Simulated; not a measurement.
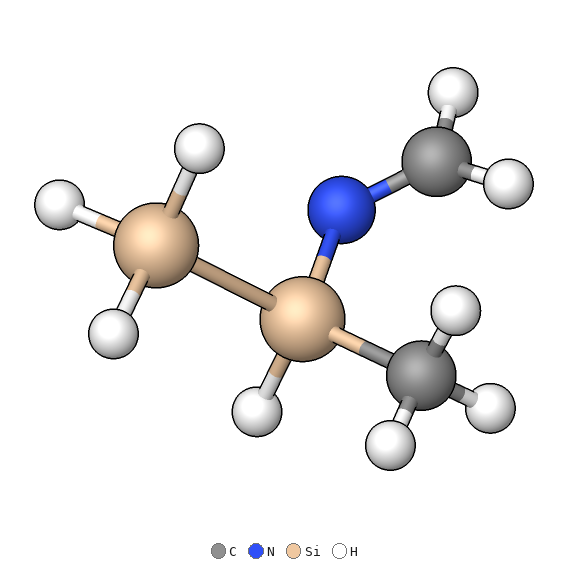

Simulated data, not a measurement (program: the program).

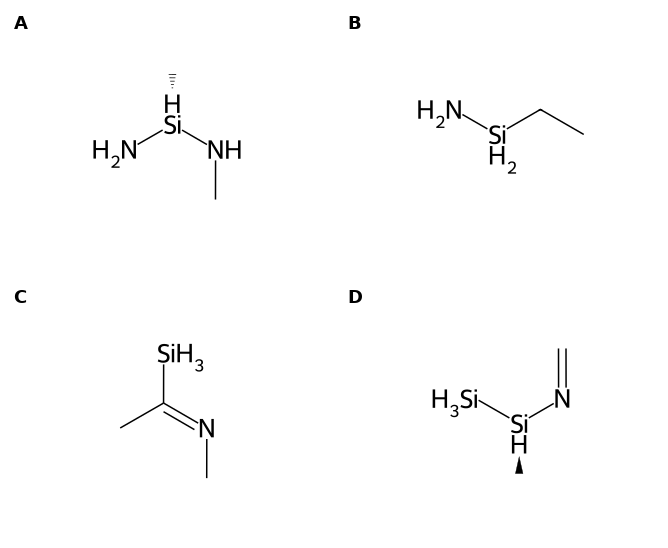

Question: Which structural formula matches the 3D model?

Answer: D, `C=N[Si@@H](C)[SiH3]`.

Time and hardware: 4 timed runs behind this (inputs of 13 to 15 atoms) took 9.5 to 65 s of wall time each, on 4 threads of various Arm Neoverse processors. The hosts were shared, and the program was a development build.
